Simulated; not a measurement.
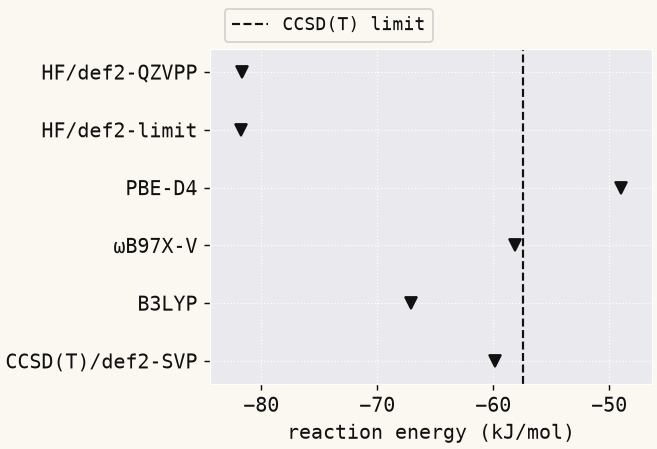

Electronic reaction energy of BSi₃NH₁₀ (BN([SiH3])[SiH2][SiH3]) + InH₃O₃ ([OH][In]([OH])[OH]) → InSiH₅O₃ ([OH][In]([OH])[O][SiH3]) + BSi₂NH₈ (BN[SiH2][SiH3]) (SMILES in brackets) at several levels (functionals in def2-TZVPP unless a basis is named), isolated molecules at PBE0-D4 triple-zeta geometries, minima by their frequencies, no zero-point or thermal terms. The line is frozen-core CCSD(T) at the basis limit (MP2 extrapolated from triple and quadruple zeta, plus CCSD(T) less MP2 in a smaller set). No dispersion term is added to B3LYP. The distance of CCSD(T)/def2-SVP to the limit includes basis error. Core potentials past Kr.

Q: What range do the values span, the line included?

A: From −81.8 kJ/mol (HF/def2-limit) to −48.9 kJ/mol (PBE-D4).

Q: Give the values.

A:
```
           level  kJ/mol  less CCSD(T) limit
   HF/def2-QZVPP   −81.6               −24.2
   HF/def2-limit   −81.8               −24.4
          PBE-D4   −48.9                 8.5
         ωB97X-V   −58.2                −0.7
           B3LYP   −67.1                −9.7
CCSD(T)/def2-SVP   −59.9                −2.5
   CCSD(T) limit   −57.4                 0.0
```

Caveats: outer-core shells are correlated without core-valence functions, which makes the correlated values less sure; spin-orbit coupling is left out, and with In it can shift these values; one conformer of each flexible molecule.
